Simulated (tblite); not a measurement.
# C3HOP (SMILES C#CP=C=O) at 3 levels

Wanted: a comparison of 3 runs (GFN1-xTB, IPEA1-xTB, GFN2-xTB) of C3HOP. 

The calculation is run with tblite 0.8.0.

27 further runs of the same task are left out: 27 set aside as unsound or not needed.

### 1 The molecule

C3HOP has 6 atoms, charge 0, and is taken as a singlet. SMILES: `C#CP=C=O`. One bond was lengthened or shortened from a relaxed shape.

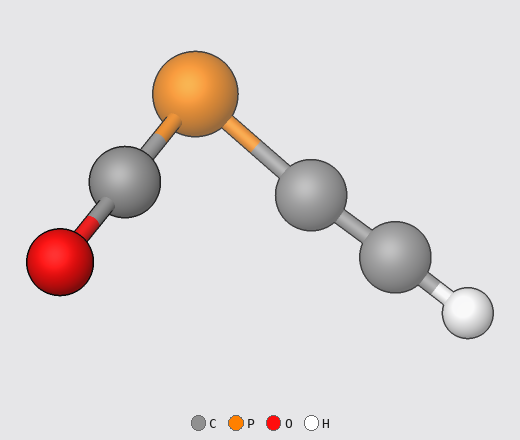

The structure, seen from a chosen angle (carbon grey, phosphorus orange, oxygen red, hydrogen white).

### 2 Energy and gradient at GFN1-xTB (run 1)

The input, job.py:

```python
# GFN1-xTB energy and gradient with ASE
import json
import numpy as np
from ase import Atoms
from tblite.ase import TBLite
from ase.units import kJ, mol as mol_
from ase.units import Debye

molecule = Atoms(
    symbols=["C", "C", "P", "C", "O", "H"],
    positions=[
        [1.437677, 0.983138, 0.643673],
        [0.304297, 0.616848, 0.811643],
        [-1.357893, 0.179848, 1.218033],
        [-1.379273, -0.683122, -0.189457],
        [-1.404480, -1.472270, -1.473890],
        [2.428757, 1.286098, 0.472023],
    ],
)
start = molecule.get_positions()

molecule.calc = TBLite(method="GFN1-xTB", accuracy=0.1)
print(f"Energy: {molecule.get_potential_energy() / (kJ / mol_):.6f} kJ/mol")
print(f"Dipole: {np.linalg.norm(molecule.get_dipole_moment()) / Debye:.4f} D")
print("Charges:", np.round(molecule.get_charges(), 4))
print("Forces (eV/angstrom):")
for a, F in zip(molecule, molecule.get_forces()):
    print(f"{a.symbol:<2} {F[0]:11.6f} {F[1]:11.6f} {F[2]:11.6f}")
json.dump(dict(energy=molecule.get_potential_energy(), forces=molecule.get_forces().tolist(), dipole=molecule.get_dipole_moment().tolist(), charges=molecule.get_charges().tolist(),
               symbols=molecule.get_chemical_symbols(), start=start.tolist(), final=molecule.positions.tolist()), open("results.json", "w"))
```

The run is started by

```sh
python job.py
```

Standard output:

```text
------------------------------------------------------------
  cycle        total energy    energy error   density error
------------------------------------------------------------
      1     -13.59226497625  -1.3773404E+01   7.1905044E-01
      2     -13.56719144686   2.5073529E-02   5.2029911E-01
      3     -13.62391639699  -5.6724950E-02   4.2628608E-01
      4     -13.80079528088  -1.7687888E-01   2.8524403E-01
      5     -13.94080090870  -1.4000563E-01   9.9299198E-02
      6     -13.96337245426  -2.2571546E-02   1.8400271E-02
      7     -13.96384062525  -4.6817098E-04   1.1761577E-02
      8     -13.96371662847   1.2399678E-04   1.5109952E-02
      9     -13.96418709782  -4.7046935E-04   2.8801533E-03
     10     -13.96420330847  -1.6210644E-05   1.9273133E-04
     11     -13.96420337248  -6.4014200E-08   6.2521604E-05
     12     -13.96420337990  -7.4185493E-09   1.7814040E-05
     13     -13.96420338070  -8.0086870E-10   5.2861332E-06
     14     -13.96420338075  -4.7144511E-11   1.8089201E-06
------------------------------------------------------------

 total:                                   0.004 sec
Energy: -36663.010932 kJ/mol
Dipole: 5.5951 D
Charges: [-0.0248  0.0077  0.0637  0.3303 -0.4623  0.0854]
Forces (eV/angstrom):
C     0.298841    0.068617   -0.084894
C    -0.504266   -0.036035    0.279401
P     0.048848   -0.503109   -0.860696
C    -0.339074   -5.803307   -9.343006
O     0.177397    6.167509   10.052233
H     0.318254    0.106325   -0.043038
```

Wall time 0.22 s (1 thread of Intel Xeon at 2.70GHz, shared host).

### 3 Energy and forces at IPEA1-xTB (run 2)

The input, xtb_job.py:

```python
import json
import numpy as np
from ase import Atoms
from ase.units import Bohr
from tblite.ase import TBLite
from ase.units import kJ, mol as mol_
from ase.units import Debye

mol = Atoms(["C", "C", "P", "C", "O", "H"], positions=Bohr * np.array([
    [2.716816, 1.857862, 1.216366],
    [0.575038, 1.165674, 1.533783],
    [-2.566046, 0.339863, 2.301749],
    [-2.606448, -1.290913, -0.358022],
    [-2.654083, -2.782187, -2.785248],
    [4.589686, 2.430373, 0.891994],
]))
start = mol.get_positions()

mol.calc = TBLite(method="IPEA1-xTB", charge=0, accuracy=0.1, spin_polarization=1.0)
print(f"E: {mol.get_potential_energy() / (kJ / mol_):.6f} kJ/mol")
print(f"Dipole: {np.linalg.norm(mol.get_dipole_moment()) / Debye:.4f} D")
for a, q in zip(mol, mol.get_charges()):
    print(f"{a.symbol}{a.index + 1} {q:+.4f}")
print("Forces (eV/angstrom):")
for a, F in zip(mol, mol.get_forces()):
    print(f"{a.symbol:<2} {F[0]:11.6f} {F[1]:11.6f} {F[2]:11.6f}")
json.dump(dict(energy=mol.get_potential_energy(), forces=mol.get_forces().tolist(), dipole=mol.get_dipole_moment().tolist(), charges=mol.get_charges().tolist(),
               symbols=mol.get_chemical_symbols(), start=start.tolist(), final=mol.positions.tolist()), open("results.json", "w"))
```

The run is started by

```sh
python xtb_job.py
```

Standard output:

```text
------------------------------------------------------------
  cycle        total energy    energy error   density error
------------------------------------------------------------
      1     -14.25743625652  -1.4499994E+01   3.9942307E-01
      2     -13.61602771249   6.4140854E-01   5.4485616E-01
      3     -14.49756569514  -8.8153798E-01   2.2554434E-01
      4     -14.68771255368  -1.9014686E-01   2.8189779E-02
      5     -14.69071200941  -2.9994557E-03   1.9835368E-02
      6     -14.69297814574  -2.2661363E-03   8.4096304E-03
      7     -14.69305504211  -7.6896375E-05   6.0573820E-03
      8     -14.69317998089  -1.2493878E-04   4.0356213E-03
      9     -14.69326637057  -8.6389684E-05   1.0803218E-03
     10     -14.69327238275  -6.0121758E-06   2.4408557E-04
     11     -14.69327278108  -3.9833506E-07   3.7896549E-05
     12     -14.69327278830  -7.2198336E-09   1.2006401E-05
     13     -14.69327278936  -1.0570691E-09   2.6202166E-06
     14     -14.69327278940  -4.5140780E-11   8.7324883E-08
------------------------------------------------------------

 total:                                   0.009 sec
E: -38577.182401 kJ/mol
Dipole: 4.3900 D
C1 -0.0302
C2 -0.0118
P3 +0.0799
C4 +0.1406
O5 -0.2858
H6 +0.1072
Forces (eV/angstrom):
C     0.096234   -0.010421   -0.075680
C    -0.343215    0.051842    0.314040
P     0.193182   -0.352054   -0.709853
C    -0.394918   -7.728226  -12.479601
O     0.206612    7.948376   12.969519
H     0.242104    0.090483   -0.018426
```

Run time: 0.27 s. Hardware: 1 thread of Intel Xeon at 2.70GHz, shared host.

### 4 Energy and gradient at GFN2-xTB (run 3)

The input, input.xyz:

```xyz
6

C      1.437677     0.983138     0.643673
C      0.304297     0.616848     0.811643
P     -1.357893     0.179848     1.218033
C     -1.379273    -0.683122    -0.189457
O     -1.404480    -1.472270    -1.473890
H      2.428757     1.286098     0.472023
```

The input, job.py:

```python
import json
import numpy as np
from tblite.interface import Calculator
from tblite.interface import symbols_to_numbers

symbols = list(map(str, np.loadtxt("input.xyz", skiprows=2, usecols=0, dtype=str, ndmin=1)))
numbers = np.array(symbols_to_numbers(symbols))
positions = np.loadtxt("input.xyz", skiprows=2, usecols=(1, 2, 3), ndmin=2) / 0.52917721

tb = Calculator("GFN2-xTB", numbers, positions, charge=0, uhf=0)
tb.set("verbosity", 0)
tb.set("accuracy", 0.1)
sp = tb.singlepoint()

print(f"Energy: {sp.get('energy') * 27.211386:.8f} eV")
eps = np.atleast_2d(sp.get("orbital-energies")) * 27.211386
occ = np.atleast_2d(sp.get("orbital-occupations"))
filled = occ.sum(axis=0) if eps.shape[0] == 1 else occ[0]
homo = np.nonzero(filled > 0.5)[0].max()
print(f"HOMO {eps[0, homo]:.4f} eV")
if homo + 1 < eps.shape[1]:
    print(f"LUMO {eps[0, homo + 1]:.4f} eV, gap {eps[0, homo + 1] - eps[0, homo]:.4f} eV")
mu = sp.get("dipole") * 2.541746
print(f"Dipole moment: {np.linalg.norm(mu):.4f} D, components " + " ".join(f"{c:.4f}" for c in mu))
q = sp.get("charges")
g = sp.get("gradient")
print("atom     charge      dE/dx        dE/dy        dE/dz   (Eh/bohr)")
for i, s in enumerate(symbols):
    print(f"{s:<2}{i + 1:<3} {q[i]:9.4f} {g[i, 0]:12.7f} {g[i, 1]:12.7f} {g[i, 2]:12.7f}")
print(f"gradient norm {np.linalg.norm(g):.6f} Eh/bohr")
out = {k: np.asarray(sp.get(k)).tolist() for k in ("energy", "gradient", "charges", "dipole", "orbital-energies", "orbital-occupations")}
out.update(symbols=symbols, positions=(positions * 0.529177210903).tolist())
json.dump(out, open("results.json", "w"))
```

The run is started by

```sh
python job.py
```

Standard output:

```text
Energy: -361.26101933 eV
HOMO -10.8374 eV
LUMO -9.2855 eV, gap 1.5519 eV
Dipole moment: 3.9225 D, components 1.2766 2.2931 2.9151
atom     charge      dE/dx        dE/dy        dE/dz   (Eh/bohr)
C 1     -0.0695    0.0003012    0.0003557    0.0002728
C 2     -0.0164   -0.0001141   -0.0008726   -0.0012835
P 3      0.1895    0.0001895    0.0105913    0.0173040
C 4      0.1346    0.0038097    0.1084749    0.1763492
O 5     -0.3473   -0.0035534   -0.1183738   -0.1928291
H 6      0.1092   -0.0006328   -0.0001754    0.0001866
gradient norm 0.307414 Eh/bohr
```

It took 0.19 s on 1 thread of Intel Xeon at 2.70GHz, shared host.

### 5 All runs side by side

```
run      level  spin polarization  energy (Eh)  dipole moment (D)  largest force (eV/Å)  wall time
  1   GFN1-xTB                  –   -13.964203               5.60                11.795     0.22 s
  2  IPEA1-xTB                  1   -14.693273               4.39                15.213     0.27 s
  3   GFN2-xTB                  –   -13.276098               3.92                11.636     0.19 s
```

### 6 Summary of results

```
                       quantity         value
            run 3: total energy  -13.27610 Eh
           run 3: dipole moment        3.92 D
             run 3: HOMO energy     -10.84 eV
             run 3: LUMO energy      -9.29 eV
           run 3: HOMO–LUMO gap       1.55 eV
run 3: largest force on an atom   11.636 eV/Å
```

The dipole moment (its size) runs from 3.92 D (GFN2-xTB) to 5.60 D (GFN1-xTB). Force-field and semi-empirical energies have zeros of their own, so their totals don't compare. All runs together took 0.68 s, the longest 0.27 s.
